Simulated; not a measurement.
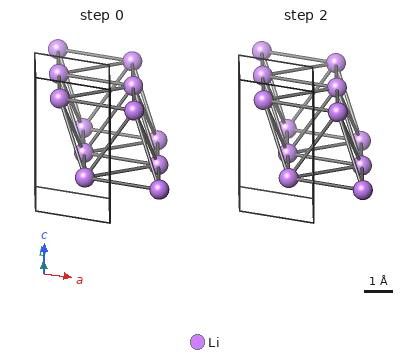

The structure of solid Li (built on the hcp type) (coarse preliminary run) before (left) and after (right) a relaxation, at one scale.

A ball-and-stick model of the cell of the calculation, repeated 2 × 3 × 1 with one cell outlined, seen from a free direction.

Theory: DFT PBE, scalar-relativistic, plane waves, PAW. Set-up: plane-wave cutoff 600 eV; k-point mesh 8 × 8 × 4; occupations gaussian; smearing width 0.05 eV; no spin polarisation; cell and atoms relaxed; force threshold 0.03 eV/Å; at most 60 steps.

### Summarise the run.

Over 1 accepted move (2 points after the start) the energy falls by 2.0 meV per atom. All forces vanish by symmetry, so only the cell relaxes. Pressure: −0.59 GPa at the start and −0.31 GPa at the end. The SCF was repeated once at an unchanged geometry on a basis and grid sized afresh for the cell, which shifted the energy by less than 0.05 meV per atom at most. No atom moves by more than 0.005 Å relative to the cell. The drawn cell changes as follows: a = b 3.109 → 3.098 Å (−0.4 %), c 5.078 → 4.997 Å (−1.6 %); the volume changes by −2.3 %. Near-neighbour distances that change, for instance: Li–Li 3.109 → 3.073 Å, Li–Li 3.109 → 3.098 Å. The space group stays P6_3/mmc (No. 194).

The PBE cell relaxation behind this (2 atoms in its input) needed 0.96 s on 4 threads (processor not recorded). The program was a development build.
